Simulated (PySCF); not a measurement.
# C5H6FN: NMR shifts, electronic excitations and K edges in gas and solvents

Aim: compute the NMR shifts, electronic excitations and K edges of C5H6FN (`Cn1ccc(F)c1`), and see what a dielectric continuum does where one was used.

Computed with PySCF 2.14.0, with density-fitted response routines of our own, on a single molecule, in the gas phase or a continuum. Atoms are numbered from 0 throughout.

### Step 1. Starting geometry

13 atoms, charge 0, multiplicity 1; geometry from: GFN2-xTB.

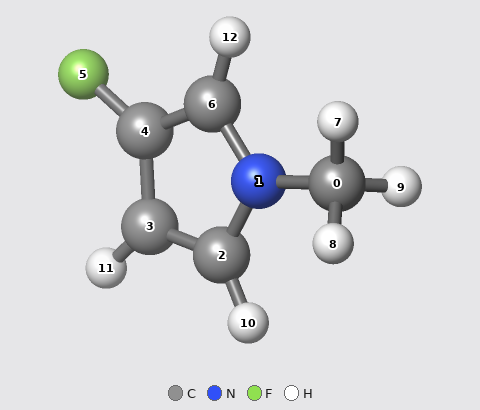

As it starts; carbon grey, nitrogen blue, fluorine green, hydrogen white, atoms numbered; sticks join atoms by distance.

### Step 2. Geometry optimisation at PBE0-D3(BJ)/def2-SVP

What the job is given:

```
{"job": {"xc": "PBE0", "basis": "def2-SVP", "d3": "d3bj", "grid": 1, "kind": "geom"}, "charge": 0, "multiplicity": 1}
C     -1.875051    -0.119695    -0.068205
N     -0.444597    -0.021737     0.003546
C      0.265056     1.133312     0.012284
C      1.604391     0.841012     0.044626
C      1.685051    -0.560199     0.051821
F      2.819245    -1.282984     0.088836
C      0.416140    -1.074720     0.023103
H     -2.192289    -1.101780     0.278448
H     -2.333137     0.643401     0.561613
H     -2.226971     0.017882    -1.094760
H     -0.225393     2.086525    -0.001924
H      2.422289     1.530978     0.064331
H      0.080879    -2.091507     0.018551
```

Standard output:

```text
step   0  E = -348.07924886  max force = 0.017318
step   1  E = -348.08080283  max force = 0.002355
step   2  E = -348.08082444  max force = 0.001012
step   3  E = -348.08082525  max force = 0.001997
step   4  E = -348.08084920  max force = 0.001139
step   5  E = -348.08086066  max force = 0.000696
step   6  E = -348.08087906  max force = 0.000851
step   7  E = -348.08090247  max force = 0.000548
step   8  E = -348.08093310  max force = 0.000320
step   9  E = -348.08096854  max force = 0.000418
step  10  E = -348.08100474  max force = 0.000606
step  11  E = -348.08102909  max force = 0.000945
step  12  E = -348.08103725  max force = 0.000962
step  13  E = -348.08104650  max force = 0.000457
step  14  E = -348.08105311  max force = 0.000365
optimisation converged
```

It took 2.4 min on 1 thread, shared host.

Step by step:

| step | energy from step 0 (eV) | largest force component (eV/Å) |
| --- | --- | --- |
| 0 | 0.0000 | 0.8905 |
| 1 | -0.0423 | 0.1211 |
| 2 | -0.0429 | 0.0520 |
| 3 | -0.0429 | 0.1027 |
| 4 | -0.0435 | 0.0586 |
| 5 | -0.0439 | 0.0358 |
| 6 | -0.0444 | 0.0438 |
| 7 | -0.0450 | 0.0282 |
| 8 | -0.0458 | 0.0165 |
| 9 | -0.0468 | 0.0215 |
| 10 | -0.0478 | 0.0312 |
| 11 | -0.0484 | 0.0486 |
| 12 | -0.0487 | 0.0495 |
| 13 | -0.0489 | 0.0235 |
| 14 | -0.0491 | 0.0188 |

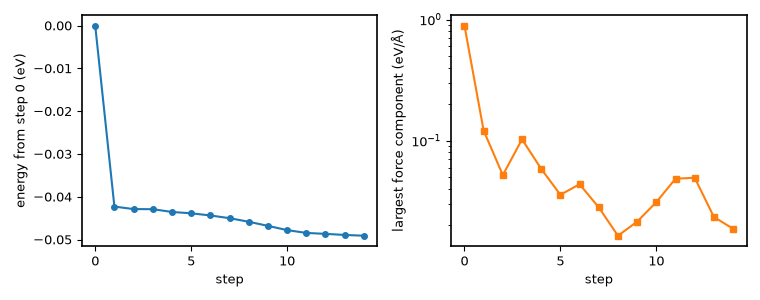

Energy and force, step by step.

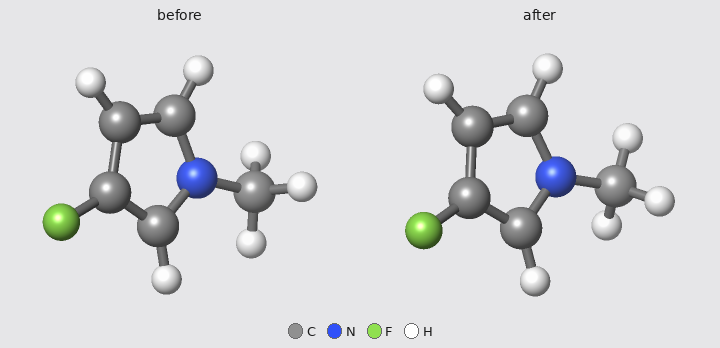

The geometry before (left) and after (right).

Distances of close pairs at the start and the end, largest changes first:

| bond | before (Å) | after (Å) | change (Å) |
| --- | --- | --- | --- |
| C4–F5 | 1.345 | 1.328 | -0.017 |
| C3–H11 | 1.070 | 1.087 | +0.017 |
| C2–H10 | 1.072 | 1.088 | +0.016 |
| C6–H12 | 1.071 | 1.087 | +0.016 |
| N1–C6 | 1.360 | 1.373 | +0.013 |
| C0–H7 | 1.089 | 1.100 | +0.012 |
| C2–C3 | 1.371 | 1.382 | +0.011 |
| C3–C4 | 1.404 | 1.413 | +0.009 |

The next job starts from the end point, and lists it.

| at the end point | value |
| --- | --- |
| point group (found at 0.08 Å tolerance) | C1 |
| rotational constants (GHz, main isotopes) | 6.986, 2.003, 1.573 |
| dipole moment (D) | 3.42 |

### Step 3. Nuclear shieldings: PBE0/pcSseg-1 in benzene

What the job is given:

```
{"job": {"kind": "nmr", "xc": "PBE0", "basis": "pcSseg-1", "solvent": "benzene", "pop": true}, "charge": 0, "multiplicity": 1}
C     -2.286260     0.130682    -0.335169
N     -0.852547     0.145561    -0.214055
C     -0.077083     1.261704    -0.099627
C      1.251958     0.884809    -0.065661
C      1.249966    -0.524291    -0.169797
F      2.328222    -1.299635    -0.169945
C     -0.051063    -0.968231    -0.264091
H     -2.728321    -0.591520     0.367410
H     -2.679388     1.126987    -0.095125
H     -2.603877    -0.133003    -1.356896
H     -0.528111     2.250719    -0.049293
H      2.118690     1.533794     0.029583
H     -0.454073    -1.973183    -0.354351
```

Method: GIAO PBE0/pcSseg-1 NMR shielding, non-relativistic, IEF-PCM benzene.

Standard output:

```text
coarse grid: 11304 points
cycle   1  E = -348.2015724379  dE =  1.239e+00  |g| = 4.604e-01  |ddm| = 3.286e+00
cycle   2  E = -348.1896329007  dE =  1.194e-02  |g| = 5.523e-01  |ddm| = 8.208e-01
cycle   3  E = -348.2426376557  dE = -5.300e-02  |g| = 8.066e-02  |ddm| = 4.594e-01
cycle   4  E = -348.2437580197  dE = -1.120e-03  |g| = 3.660e-02  |ddm| = 8.394e-02
cycle   5  E = -348.2440474913  dE = -2.895e-04  |g| = 1.043e-02  |ddm| = 3.357e-02
cycle   6  E = -348.2440705894  dE = -2.310e-05  |g| = 2.428e-03  |ddm| = 9.134e-03
cycle   7  E = -348.2440717097  dE = -1.120e-06  |g| = 6.782e-04  |ddm| = 2.184e-03
final grid: 110872 points
cycle   8  E = -348.2902231282  dE = -3.453e-05  |g| = 7.686e-03  |ddm| = 3.181e-02
cycle   9  E = -348.2902165789  dE =  6.549e-06  |g| = 1.000e-02  |ddm| = 1.424e-02
cycle  10  E = -348.2902367998  dE = -2.022e-05  |g| = 1.345e-03  |ddm| = 8.337e-03
cycle  11  E = -348.2902371274  dE = -3.276e-07  |g| = 2.592e-04  |ddm| = 1.197e-03
cycle  12  E = -348.2902371376  dE = -1.020e-08  |g| = 1.415e-04  |ddm| = 2.629e-04
cycle  13  E = -348.2902371419  dE = -4.250e-09  |g| = 2.110e-05  |ddm| = 1.228e-04
cycle  14  E = -348.2902371420  dE = -9.788e-11  |g| = 6.162e-06  |ddm| = 2.044e-05
converged SCF energy = -348.2902371420

GIAO shielding tensors (ppm)
atom      isotropic    diamagn.    paramagn.     s11        s22        s33       span
  0 C      147.380     241.991     -94.610    124.697    129.577    187.867     63.170
  1 N       99.373     332.562    -233.189     -1.525    111.652    187.993    189.518
  2 C       61.993     253.501    -191.508     -5.042     63.437    127.585    132.628
  3 C       84.209     258.521    -174.312     24.814     70.486    157.329    132.515
  4 C       24.359     252.409    -228.050    -27.344     28.653     71.768     99.112
  5 F      348.827     472.575    -123.747    282.248    326.798    437.435    155.187
  6 C       76.245     255.191    -178.946     21.935     71.763    135.038    113.103
  7 H       27.635      27.622       0.013     22.891     25.970     34.043     11.152
  8 H       27.926      27.813       0.113     23.316     27.013     33.449     10.133
  9 H       27.622      26.998       0.624     23.297     25.127     34.441     11.143
 10 H       24.946      31.354      -6.408     21.782     25.765     27.290      5.508
 11 H       25.287      30.815      -5.527     22.749     25.549     27.563      4.813
 12 H       24.737      31.448      -6.711     21.545     25.942     26.723      5.177
```

Run time: 26 s. Hardware: 1 thread, shared host.

The references, computed at this level on geometries of the same kind, shield at (ppm): 1H TMS 31.25, 13C TMS 184.9, 19F CFCl3 178.7, 15N NH3 267.0. Their shielding less the atom's gives the shift. The references are single molecules in the same continuum, so shifts against H2O, NH3, PH3, H3PO4 or CFCl3 are not on the usual liquid scales and can be off by tens of ppm. Atoms listed in one row are averaged.

| atoms | environment | σ (ppm) | δ (ppm) |
| --- | --- | --- | --- |
| C4 | aromatic carbon bearing fluorine | 24.4 | 160.5 |
| C2 | aromatic CH next to a ring nitrogen | 62.0 | 122.9 |
| C6 | aromatic CH next to a ring nitrogen | 76.2 | 108.6 |
| C3 | aromatic CH | 84.2 | 100.7 |
| C0 | methyl carbon bonded to N | 147.4 | 37.5 |
| H12 | hydrogen on an aromatic CH next to a ring nitrogen | 24.74 | 6.52 |
| H10 | hydrogen on an aromatic CH next to a ring nitrogen | 24.95 | 6.31 |
| H11 | hydrogen on an aromatic CH | 25.29 | 5.97 |
| H7, H8, H9 | hydrogen on a methyl carbon bonded to N | 27.73 | 3.53 |
| N1 | pyrrole-type ring nitrogen | 99.4 | 167.7 |
| F5 | aryl fluorine | 348.8 | -170.1 |

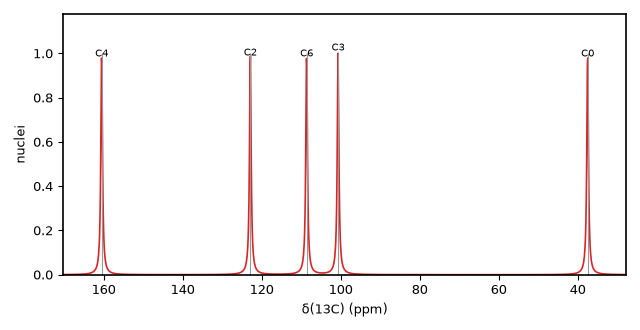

13C lines at the computed shifts, without couplings. Lines are broadened to a width of 0.49 ppm (Lorentzian).

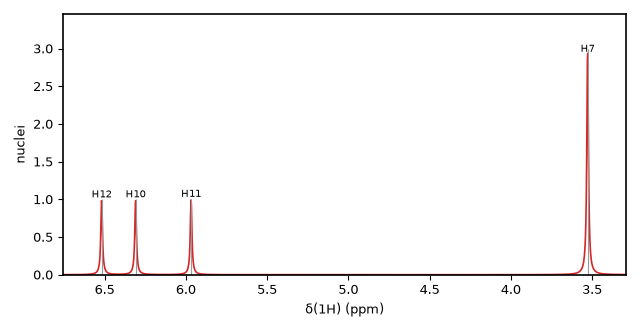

1H lines at the computed shifts, without couplings. Lines are broadened to a width of 0.01 ppm (Lorentzian).

The run also stored atomic charges by several schemes (e):

| atoms | Mulliken | IAO | Hirshfeld | ESP fit |
| --- | --- | --- | --- | --- |
| C0 | -0.05 | -0.31 | -0.05 | -0.43 |
| N1 | -0.60 | -0.06 | -0.01 | 0.29 |
| C2 | 0.16 | -0.11 | -0.04 | -0.28 |
| C3 | -0.27 | -0.27 | -0.13 | -0.43 |
| C4 | 0.22 | 0.23 | 0.03 | 0.31 |
| F5 | -0.28 | -0.27 | -0.10 | -0.18 |
| C6 | 0.08 | -0.19 | -0.07 | -0.47 |

ESP fit charges:

C0 -0.43; N1 0.29; C2 -0.28; C3 -0.43; C4 0.31; F5 -0.18; C6 -0.47; H7 0.16; H8 0.16; H9 0.16; H10 0.22; H11 0.24; H12 0.25

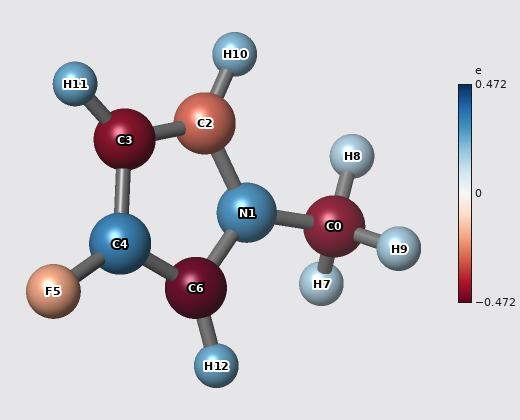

ESP fit charges, as colours on the atoms.

Mayer bond orders: C0–N1 0.92, N1–C2 1.16, C2–C3 1.46, C3–C4 1.38, C4–F5 0.96, C4–C6 1.49, C6–N1 1.10.

Ring of atoms N1, C2, C3, C4, C6: NICS(0) -15.8, NICS(1) -10.6, NICS(1)zz -27.1 ppm (means of both faces).

### Step 4. Nuclear shieldings: PBE0/pcSseg-1 in chloroform

Same as in step 3 but for these lines:

```diff
@@ -1,2 +1,2 @@
-{"job": {"kind": "nmr", "xc": "PBE0", "basis": "pcSseg-1", "solvent": "benzene", "pop": true}, "charge": 0, "multiplicity": 1}
+{"job": {"kind": "nmr", "xc": "PBE0", "basis": "pcSseg-1", "solvent": "chloroform", "pop": false}, "charge": 0, "multiplicity": 1}
 C     -2.286260     0.130682    -0.335169
```

With the program's defaults for keys left out, this is: GIAO PBE0/pcSseg-1 NMR shielding, non-relativistic, IEF-PCM chloroform.

Standard output:

```text
coarse grid: 11304 points
cycle   1  E = -348.2048909224  dE =  1.236e+00  |g| = 4.572e-01  |ddm| = 3.285e+00
cycle   2  E = -348.1942731627  dE =  1.062e-02  |g| = 5.426e-01  |ddm| = 7.850e-01
cycle   3  E = -348.2450426310  dE = -5.077e-02  |g| = 7.545e-02  |ddm| = 4.356e-01
cycle   4  E = -348.2460081063  dE = -9.655e-04  |g| = 3.431e-02  |ddm| = 7.698e-02
cycle   5  E = -348.2462593969  dE = -2.513e-04  |g| = 9.849e-03  |ddm| = 3.069e-02
cycle   6  E = -348.2462798898  dE = -2.049e-05  |g| = 2.358e-03  |ddm| = 8.442e-03
cycle   7  E = -348.2462809617  dE = -1.072e-06  |g| = 6.381e-04  |ddm| = 2.064e-03
final grid: 110872 points
cycle   8  E = -348.2924192471  dE = -3.481e-05  |g| = 7.613e-03  |ddm| = 3.197e-02
cycle   9  E = -348.2924134039  dE =  5.843e-06  |g| = 9.777e-03  |ddm| = 1.389e-02
cycle  10  E = -348.2924327030  dE = -1.930e-05  |g| = 1.307e-03  |ddm| = 8.046e-03
cycle  11  E = -348.2924330082  dE = -3.052e-07  |g| = 2.389e-04  |ddm| = 1.126e-03
cycle  12  E = -348.2924330164  dE = -8.214e-09  |g| = 1.347e-04  |ddm| = 2.361e-04
cycle  13  E = -348.2924330202  dE = -3.810e-09  |g| = 2.093e-05  |ddm| = 1.150e-04
cycle  14  E = -348.2924330203  dE = -9.129e-11  |g| = 6.035e-06  |ddm| = 1.948e-05
converged SCF energy = -348.2924330203

GIAO shielding tensors (ppm)
atom      isotropic    diamagn.    paramagn.     s11        s22        s33       span
  0 C      147.440     241.964     -94.524    124.806    129.364    188.150     63.344
  1 N       96.920     332.482    -235.561     -4.403    107.272    187.893    192.296
  2 C       61.525     253.275    -191.751     -5.210     61.695    128.088    133.298
  3 C       84.957     258.589    -173.632     25.890     71.399    157.581    131.690
  4 C       24.877     252.667    -227.790    -26.619     29.810     71.439     98.059
  5 F      351.475     472.812    -121.338    286.629    329.270    438.526    151.897
  6 C       75.851     255.010    -179.158     21.818     70.455    135.281    113.464
  7 H       27.582      27.514       0.068     22.830     25.917     34.000     11.170
  8 H       27.832      27.677       0.154     23.195     26.922     33.377     10.182
  9 H       27.587      26.900       0.687     23.260     25.090     34.410     11.150
 10 H       24.828      31.266      -6.438     21.618     25.675     27.191      5.574
 11 H       25.260      30.825      -5.565     22.709     25.483     27.587      4.878
 12 H       24.631      31.360      -6.729     21.403     25.893     26.597      5.194
```

Wall time 26 s (1 thread, shared host).

This run: δ C4 160.3, C2 123.6, C6 109.3, C3 100.2, H12 6.62, H10 6.42 ppm.

### Step 5. TDDFT and polarisability: CAM-B3LYP/def2-SVPD

Same as in step 4 but for these lines:

```diff
@@ -1,2 +1,2 @@
-{"job": {"kind": "nmr", "xc": "PBE0", "basis": "pcSseg-1", "solvent": "chloroform", "pop": false}, "charge": 0, "multiplicity": 1}
+{"job": {"kind": "uv", "xc": "CAM-B3LYP", "basis": "def2-SVPD", "dynamic": true, "nstates": 6, "ntriplets": 0}, "charge": 0, "multiplicity": 1}
 C     -2.286260     0.130682    -0.335169
```

With the program's defaults for keys left out, this is: TDDFT CAM-B3LYP/def2-SVPD, vertical, gas phase, core orbitals frozen in the response.

Standard output:

```text
coarse grid: 11304 points
cycle   1  E = -348.2165918927  dE =  1.378e+00  |g| = 4.430e-01  |ddm| = 7.063e+00
cycle   2  E = -348.2225401870  dE = -5.948e-03  |g| = 4.657e-01  |ddm| = 1.400e+00
cycle   3  E = -348.2589592417  dE = -3.642e-02  |g| = 6.549e-02  |ddm| = 5.692e-01
cycle   4  E = -348.2596107249  dE = -6.515e-04  |g| = 3.117e-02  |ddm| = 1.275e-01
cycle   5  E = -348.2598250185  dE = -2.143e-04  |g| = 7.441e-03  |ddm| = 6.109e-02
cycle   6  E = -348.2598363433  dE = -1.132e-05  |g| = 2.805e-03  |ddm| = 1.949e-02
cycle   7  E = -348.2598380047  dE = -1.661e-06  |g| = 4.547e-04  |ddm| = 4.696e-03
final grid: 110872 points
cycle   8  E = -348.3185578979  dE = -3.215e-05  |g| = 4.380e-03  |ddm| = 9.321e-02
cycle   9  E = -348.3185568261  dE =  1.072e-06  |g| = 5.285e-03  |ddm| = 1.378e-02
cycle  10  E = -348.3185618504  dE = -5.024e-06  |g| = 4.543e-04  |ddm| = 5.435e-03
cycle  11  E = -348.3185618928  dE = -4.243e-08  |g| = 1.885e-04  |ddm| = 9.567e-04
cycle  12  E = -348.3185619008  dE = -7.987e-09  |g| = 7.321e-05  |ddm| = 4.678e-04
cycle  13  E = -348.3185619022  dE = -1.391e-09  |g| = 2.138e-05  |ddm| = 1.225e-04
cycle  14  E = -348.3185619024  dE = -1.963e-10  |g| = 5.329e-06  |ddm| = 5.552e-05
converged SCF energy = -348.3185619024

Static polarisability (au): isotropic 65.149, principal 44.863 70.254 80.331

Singlet excitations
state   eV       nm        f      main configurations
  1   6.0245    205.8   0.00153   H->L 0.88
  2   6.2172    199.4   0.13166   H->L+1 0.88
  3   6.4757    191.5   0.07210   H-1->L+1 0.71, H->L+6 0.13
  4   6.5838    188.3   0.02792   H->L+2 0.41, H-1->L 0.28, H->L+3 0.10
  5   6.6507    186.4   0.00642   H-1->L 0.56, H->L+2 0.26
  6   6.9481    178.4   0.01356   H->L+3 0.76, H->L+4 0.11
```

It took 46 s on 1 thread, shared host.

Frontier orbitals and where they lie:

| orbital | eV | atoms |
| --- | --- | --- |
| HOMO−3 | -12.12 | N1 20 %, C0 18 %, C2 12 % |
| HOMO−2 | -11.56 | F5 36 %, C4 18 %, C3 17 % |
| HOMO−1 | -8.11 | C3 31 %, N1 25 %, C4 15 % |
| HOMO | -7.51 | C6 29 %, C2 23 %, C4 18 % |
| LUMO | 1.19 | C0 35 %, H8 11 %, H9 11 % |
| LUMO+1 | 1.64 | C2 20 %, N1 16 %, C6 15 % |
| LUMO+2 | 2.12 | C4 28 %, F5 18 %, C3 14 % |

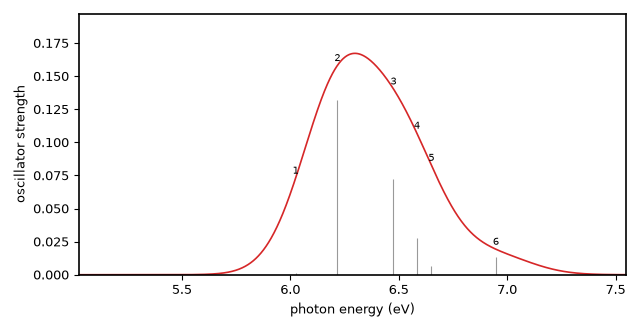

Absorption spectrum from the 6 singlet states computed; above the last one it falls off for lack of states. Lines are broadened to a width of 0.40 eV (Gaussian).

Further results of this job:

| property | computed |
| --- | --- |
| dipole moment (D) | 3.55 |
| polarisability (Å³) | 9.65 |
| HOMO–LUMO gap (eV) | 8.70 |
| −ε(HOMO) (eV) | 7.51 |
| C6 with itself (au) | 1775 |

### Step 6. Ultraviolet spectrum: CAM-B3LYP/def2-SVPD in benzene

Same as in step 5 but for these lines:

```diff
@@ -1,2 +1,2 @@
-{"job": {"kind": "uv", "xc": "CAM-B3LYP", "basis": "def2-SVPD", "dynamic": true, "nstates": 6, "ntriplets": 0}, "charge": 0, "multiplicity": 1}
+{"job": {"kind": "uv", "xc": "CAM-B3LYP", "basis": "def2-SVPD", "solvent": "benzene", "nstates": 6, "ntriplets": 0}, "charge": 0, "multiplicity": 1}
 C     -2.286260     0.130682    -0.335169
```

With the program's defaults for keys left out, this is: TDDFT CAM-B3LYP/def2-SVPD, vertical, IEF-PCM benzene (non-equilibrium linear response), core orbitals frozen in the response.

Standard output:

```text
coarse grid: 11304 points
cycle   1  E = -348.2222162648  dE =  1.372e+00  |g| = 4.364e-01  |ddm| = 7.074e+00
cycle   2  E = -348.2289778892  dE = -6.762e-03  |g| = 4.505e-01  |ddm| = 1.311e+00
cycle   3  E = -348.2626099882  dE = -3.363e-02  |g| = 6.017e-02  |ddm| = 5.388e-01
cycle   4  E = -348.2631596911  dE = -5.497e-04  |g| = 2.811e-02  |ddm| = 1.185e-01
cycle   5  E = -348.2633324640  dE = -1.728e-04  |g| = 6.427e-03  |ddm| = 5.441e-02
cycle   6  E = -348.2633410766  dE = -8.613e-06  |g| = 2.231e-03  |ddm| = 1.675e-02
final grid: 110872 points
cycle   7  E = -348.3220480985  dE = -3.104e-05  |g| = 4.469e-03  |ddm| = 9.434e-02
cycle   8  E = -348.3220451953  dE =  2.903e-06  |g| = 5.976e-03  |ddm| = 1.449e-02
cycle   9  E = -348.3220526860  dE = -7.491e-06  |g| = 3.739e-04  |ddm| = 7.481e-03
cycle  10  E = -348.3220527198  dE = -3.383e-08  |g| = 1.910e-04  |ddm| = 8.815e-04
cycle  11  E = -348.3220527289  dE = -9.093e-09  |g| = 5.453e-05  |ddm| = 4.024e-04
cycle  12  E = -348.3220527296  dE = -6.986e-10  |g| = 2.095e-05  |ddm| = 7.348e-05
converged SCF energy = -348.3220527296

Static polarisability (au): isotropic 74.243, principal 50.674 81.051 91.005

Singlet excitations
state   eV       nm        f      main configurations
  1   6.0875    203.7   0.02445   H->L 0.76, H->L+2 0.10, H->L+1 0.08
  2   6.1659    201.1   0.17441   H->L+1 0.86
  3   6.4597    191.9   0.09299   H-1->L+1 0.76, H->L+5 0.14
  4   6.5487    189.3   0.02011   H->L+2 0.63
  5   6.7255    184.3   0.02897   H-1->L 0.75
  6   7.0516    175.8   0.01702   H->L+3 0.76, H->L+4 0.08
```

Wall time 34 s (1 thread, shared host).

Key values: HOMO -7.51 eV, LUMO 1.39 eV; lowest singlet 6.09 eV.

### Step 7. Excited states and response: CAM-B3LYP/def2-SVPD in chloroform

Same as in step 6 but for these lines:

```diff
@@ -1,2 +1,2 @@
-{"job": {"kind": "uv", "xc": "CAM-B3LYP", "basis": "def2-SVPD", "solvent": "benzene", "nstates": 6, "ntriplets": 0}, "charge": 0, "multiplicity": 1}
+{"job": {"kind": "uv", "xc": "CAM-B3LYP", "basis": "def2-SVPD", "solvent": "chloroform", "nstates": 6, "ntriplets": 0}, "charge": 0, "multiplicity": 1}
 C     -2.286260     0.130682    -0.335169
```

Level: TDDFT CAM-B3LYP/def2-SVPD, vertical, IEF-PCM chloroform (non-equilibrium linear response), core orbitals frozen in the response.

Standard output:

```text
coarse grid: 11304 points
cycle   1  E = -348.2251639917  dE =  1.369e+00  |g| = 4.336e-01  |ddm| = 7.080e+00
cycle   2  E = -348.2322089061  dE = -7.045e-03  |g| = 4.441e-01  |ddm| = 1.272e+00
cycle   3  E = -348.2647365071  dE = -3.253e-02  |g| = 5.816e-02  |ddm| = 5.281e-01
cycle   4  E = -348.2652518751  dE = -5.154e-04  |g| = 2.677e-02  |ddm| = 1.161e-01
cycle   5  E = -348.2654079284  dE = -1.561e-04  |g| = 6.028e-03  |ddm| = 5.174e-02
cycle   6  E = -348.2654156418  dE = -7.713e-06  |g| = 1.919e-03  |ddm| = 1.570e-02
final grid: 110872 points
cycle   7  E = -348.3241143229  dE = -3.137e-05  |g| = 4.337e-03  |ddm| = 9.418e-02
cycle   8  E = -348.3241121088  dE =  2.214e-06  |g| = 5.626e-03  |ddm| = 1.385e-02
cycle   9  E = -348.3241185711  dE = -6.462e-06  |g| = 3.721e-04  |ddm| = 6.706e-03
cycle  10  E = -348.3241186043  dE = -3.319e-08  |g| = 1.889e-04  |ddm| = 8.789e-04
cycle  11  E = -348.3241186130  dE = -8.745e-09  |g| = 5.395e-05  |ddm| = 3.918e-04
cycle  12  E = -348.3241186137  dE = -6.911e-10  |g| = 2.059e-05  |ddm| = 7.376e-05
converged SCF energy = -348.3241186137

Static polarisability (au): isotropic 80.405, principal 55.332 88.278 97.604

Singlet excitations
state   eV       nm        f      main configurations
  1   6.0999    203.3   0.01776   H->L 0.78, H->L+2 0.12
  2   6.2016    199.9   0.17464   H->L+1 0.89
  3   6.4811    191.3   0.08772   H-1->L+1 0.74, H->L+5 0.17
  4   6.5664    188.8   0.01977   H->L+2 0.60, H->L 0.10, H-1->L 0.08
  5   6.7555    183.5   0.02932   H-1->L 0.72, H->L+2 0.11
  6   7.1059    174.5   0.01735   H->L+3 0.69, H-1->L+2 0.14
```

It took 33 s on 1 thread, shared host.

In short: HOMO -7.53 eV, LUMO 1.46 eV; lowest singlet 6.10 eV.

(Part 1 of 2 ends here.)
